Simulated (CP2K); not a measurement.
# C2H6AlFO (SMILES CO[CH2][AlH][F]): PM6

What is the vertical singlet–triplet gap of C2H6AlFO at PM6? 

Program for the calculation: CP2K 2026.2.

## Step 1: The molecule

C2H6AlFO has 11 atoms, charge 0, and is taken as a singlet. SMILES: `CO[CH2][AlH][F]`. Geometry: a GFN2-xTB relaxation, a rough one for these elements and not checked as a minimum. This is one conformer, not always the lowest.

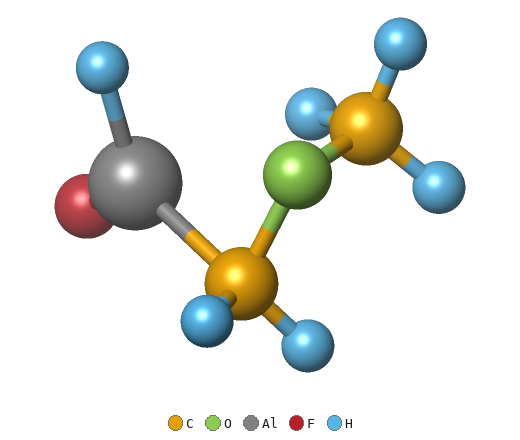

The structure, seen from a chosen angle (carbon amber, oxygen green, aluminium grey, fluorine red, hydrogen blue).

## Step 2: A single-point energy at PM6

molecule.pdb reads:

```
HETATM    1 C    MOL A   1      -0.656   0.095   1.166  1.00  0.00           C
HETATM    2 O    MOL A   1       0.552   0.586   0.720  1.00  0.00           O
HETATM    3 C    MOL A   1       0.498   0.962  -0.673  1.00  0.00           C
HETATM    4 Al   MOL A   1       0.492  -1.005  -1.064  1.00  0.00          AL
HETATM    5 F    MOL A   1      -0.394  -1.845  -2.175  1.00  0.00           F
HETATM    6 H    MOL A   1      -1.458   0.840   1.105  1.00  0.00           H
HETATM    7 H    MOL A   1      -0.530  -0.236   2.195  1.00  0.00           H
HETATM    8 H    MOL A   1      -0.974  -0.785   0.541  1.00  0.00           H
HETATM    9 H    MOL A   1      -0.346   1.646  -0.846  1.00  0.00           H
HETATM   10 H    MOL A   1       1.415   1.533  -0.842  1.00  0.00           H
HETATM   11 H    MOL A   1       1.400  -1.791  -0.126  1.00  0.00           H
END
```

job.inp reads:

```
&GLOBAL
   PROJECT job
   RUN_TYPE ENERGY
   PRINT_LEVEL MEDIUM
&END GLOBAL
&FORCE_EVAL
   METHOD QS
   &DFT
      &QS
         METHOD PM6
         EPS_DEFAULT 1.0E-10
         &SE
            &COULOMB
               CUTOFF [angstrom] 50
               RC_RANGE [angstrom] 0
            &END COULOMB
            &EXCHANGE
               CUTOFF [angstrom] 50
               RC_RANGE [angstrom] 0
            &END EXCHANGE
         &END SE
      &END QS
      &POISSON
         PERIODIC NONE
         POISSON_SOLVER ANALYTIC
      &END POISSON
      &SCF
         SCF_GUESS ATOMIC
         EPS_SCF 1.0E-07
         MAX_SCF 50
         &OT
            MINIMIZER DIIS
            PRECONDITIONER FULL_ALL
         &END OT
         &OUTER_SCF
            EPS_SCF 1.0E-07
            MAX_SCF 10
         &END OUTER_SCF
      &END SCF
      &PRINT
         &MOMENTS
            PERIODIC F
            REFERENCE COM
            MAX_MOMENT 1
         &END MOMENTS
         &MO_CUBES
            NLUMO 3
            NHOMO -1
            WRITE_CUBE F
         &END MO_CUBES
         &HIRSHFELD OFF
         &END HIRSHFELD
      &END PRINT
   &END DFT
   &SUBSYS
      &CELL
         ABC 12.9 13.5 14.4
         PERIODIC NONE
      &END CELL
      &TOPOLOGY
         COORD_FILE_NAME molecule.pdb
         COORD_FILE_FORMAT PDB
         CONN_FILE_FORMAT OFF
         &CENTER_COORDINATES
         &END CENTER_COORDINATES
      &END TOPOLOGY
   &END SUBSYS
&END FORCE_EVAL
```

On the command line:

```sh
$ OMP_NUM_THREADS=1 cp2k.psmp job.inp > job.out
```

The log of the run:

```text
CP2K| version string:                                       CP2K version 2026.2
[...]
 GLOBAL| Method name                                                        CP2K
[...]
 GLOBAL| Run type                                                         ENERGY
[...]
                             - Atoms:                                         11
[...]
                             - Spherical basis functions:                     31
[...]
 Number of electrons:                                                         30
[...]
     1 OT DIIS     0.15E+00    0.0     0.29930224       -35.7511273138 -3.58E+01
[...]
    10 OT DIIS     0.15E+00    0.0     0.00000006       -41.9164462918 -6.68E-13
  *** SCF run converged in    10 steps ***
  Core-core repulsion energy [eV]:                           2082.23512694673582
  Core Hamiltonian energy [eV]:                             -1904.51700689846780
  Two-electron integral energy [eV]:                        -2636.64525999668422
  Electronic energy [eV]:                                   -3222.83963689680968
  Total energy [eV]:                                        -1140.60450995007409
  Atomic reference energy [eV]:                              1136.45773836994135
  Heat of formation [kcal/mol]:                               -95.62683194810512
[...]
 SE_DIPOLE| Moment [Debye]          0.56992901      -0.85726290      -0.79634462
 SE_DIPOLE| Derivative [a.u.]       0.00000000       0.00000000       0.00000000
 *** WARNING in qs_scf_post_se.F:140 :: Printing of MO cube files not ***
 *** implemented for Semi-Empirical method.                           ***
 ENERGY| Total FORCE_EVAL ( QS ) energy [hartree]            -41.916446291843307
[...]
```

Run time: 1.7 s. Hardware: 1 thread of Intel Xeon Platinum 8488C (Sapphire Rapids), shared host; peak memory 0.19 GiB.

## Step 3: The triplet, same level

molecule.pdb is that of step 2.

job.inp reads:

```
&GLOBAL
   PROJECT job
   RUN_TYPE ENERGY
   PRINT_LEVEL MEDIUM
&END
&FORCE_EVAL
   METHOD QUICKSTEP
   &DFT
      MULTIPLICITY 3
      SPIN_POLARIZED T
      &QS
         METHOD PM6
         EPS_DEFAULT 1.0E-10
         &SE
            &COULOMB
               CUTOFF [angstrom] 50
               RC_RANGE [angstrom] 0
            &END
            &EXCHANGE
               CUTOFF [angstrom] 50
               RC_RANGE [angstrom] 0
            &END
         &END
      &END
      &POISSON
         PERIODIC NONE
         POISSON_SOLVER ANALYTIC
      &END
      &SCF
         SCF_GUESS ATOMIC
         EPS_SCF 1.0E-07
         MAX_SCF 80
         &DIAGONALIZATION
            ALGORITHM STANDARD
         &END
         &MIXING
            METHOD DIRECT_P_MIXING
            ALPHA 0.4
         &END
      &END
      &PRINT
         &MOMENTS
            PERIODIC F
            REFERENCE COM
            MAX_MOMENT 1
         &END
         &MO ON
            ENERGIES T
            OCCUPATION_NUMBERS T
            NDIGITS 6
            &EACH
               QS_SCF 0
            &END
            ADD_LAST NUMERIC
         &END
         &HIRSHFELD OFF
         &END
      &END
   &END
   &SUBSYS
      &CELL
         ABC 12.9 13.5 14.4
         PERIODIC NONE
      &END
      &TOPOLOGY
         COORD_FILE_NAME molecule.pdb
         COORD_FILE_FORMAT PDB
         CONN_FILE_FORMAT OFF
         &CENTER_COORDINATES
         &END
      &END
   &END
&END
```

On the command line:

```sh
$ OMP_NUM_THREADS=1 cp2k.psmp -i job.inp > job.out 2>&1
```

The log of the run:

```text
CP2K| version string:                                       CP2K version 2026.2
[...]
 GLOBAL| Method name                                                        CP2K
[...]
 GLOBAL| Run type                                                         ENERGY
[...]
                             - Atoms:                                         11
[...]
                             - Spherical basis functions:                     31
[...]
 Number of electrons:                                                         16
[...]
     1 P_Mix/Diag. 0.40E+00    0.0     0.39549378       -34.9174028759 -3.49E+01
[...]
    34 DIIS/Diag.  0.46E-07    0.0     0.00000008       -41.8136646793  0.00E+00
  *** SCF run converged in    34 steps ***
  Core-core repulsion energy [eV]:                           2082.23512694673582
  Core Hamiltonian energy [eV]:                             -1890.14904598174007
  Two-electron integral energy [eV]:                        -2659.78752200635381
  Electronic energy [eV]:                                   -3220.04280698491721
  Total energy [eV]:                                        -1137.80768003818093
  Atomic reference energy [eV]:                              1136.45773836994135
  Heat of formation [kcal/mol]:                               -31.13039687716855
[...]
 SE_DIPOLE| Moment [Debye]         -0.22741355      -0.71891159      -1.05895705
 SE_DIPOLE| Derivative [a.u.]       0.00000000       0.00000000       0.00000000
 ENERGY| Total FORCE_EVAL ( QS ) energy [hartree]            -41.813664679315387
[...]
```

Wall time 1.2 s (1 thread of Intel Xeon Platinum 8488C (Sapphire Rapids), shared host); peak memory 0.19 GiB.

## Step 4: Summary of results

At PM6:

```
                                        quantity           value
                           singlet: total energy    -41.91645 Eh
                          singlet: dipole moment          1.30 D
                      singlet: heat of formation  -95.6 kcal/mol
                           triplet: total energy    -41.81366 Eh
                          triplet: dipole moment          1.30 D
     triplet: HOMO energy (highest over α and β)        -6.72 eV
                      triplet: heat of formation  -31.1 kcal/mol
vertical energy of the triplet above the singlet        2.797 eV
```

At this shape the triplet lies 2.80 eV (270 kJ/mol) above the singlet. Mulliken charges (singlet) run from -0.43 on F5 to +0.75 on Al4. Mulliken charges (triplet) run from -0.63 on C3 to +0.78 on Al4.
